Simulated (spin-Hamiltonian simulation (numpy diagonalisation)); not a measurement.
# A boron centre: resonance fields against angle

Each point is a computed resonance of a spin-1/2 centre with a boron nucleus at 94 GHz for one direction of the field in the xy plane. Spin S = 1/2; g = 2.0028, 2.0112 and 2.0039 along x, y and z; A⊥(¹¹B) = 147 MHz and A∥(¹¹B) = 211 MHz.

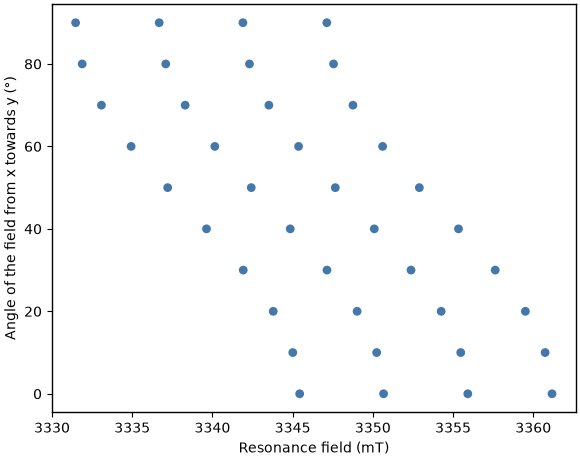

The ¹¹B nucleus, with spin 3/2, splits the resonance into four. With the field along x the lines run from 3345.4 to 3361.2 mT, so |A| = g μ_B ΔB/h = 147 MHz for a mean step of 5.24 mT. With the field along y the lines run from 3331.5 to 3347.1 mT, so |A| = g μ_B ΔB/h = 147 MHz for a mean step of 5.22 mT.
